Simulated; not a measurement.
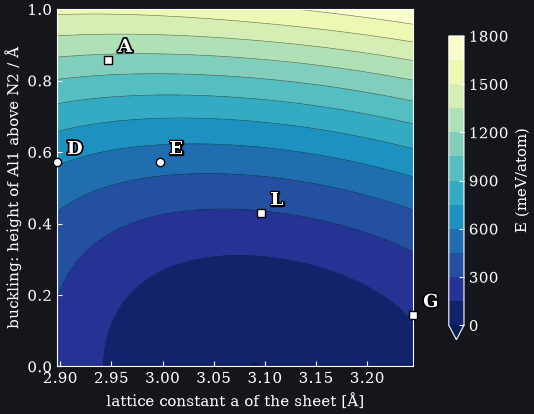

A two-dimensional sheet of AlN of the honeycomb type (2 atoms in the cell). The lattice constant and the buckling of a sheet are varied, nothing relaxed. The first coordinate is: lattice constant a of the sheet (both vectors scaled alike); the second: buckling: height of Al1 above N2. The scan uses an 8 × 8 grid. Points are written as (first, second). All energies are given in meV/atom relative to the lowest grid point. Computed with an electronic-structure code, DFT LDA, scalar-relativistic, plane waves, PAW. Settings: cutoff 420 eV, k-mesh 9×9×1, gaussian smearing 0.02 eV, no spin polarisation.

Drawn: filled contours, lettered points. Between grid points the surface is interpolated.

What kind of point is each of A, E, L: minimum, saddle, maximum or slope?

Answer. A: on a slope; E: on a slope; L: on a slope. (In these two coordinates alone; a stationary point may lie a little off the grid point.)

Rank the lettered points by energy, lowest first.

Answer. G (159 meV/atom), L (291 meV/atom), E (512 meV/atom), D (612 meV/atom), A (1155 meV/atom).

PAW datasets: the set soft_1.

Run time: the run behind this (2 atoms in its input) took 4.4 min (wall time) on one thread of Arm Neoverse V1. Launch command: `dft run input.yaml --threads 1 --pin off --max-ram 3072MiB --backend cpu --events-out ev --progress --plain --runs-dir out`. The host was shared, and the program was a development build.
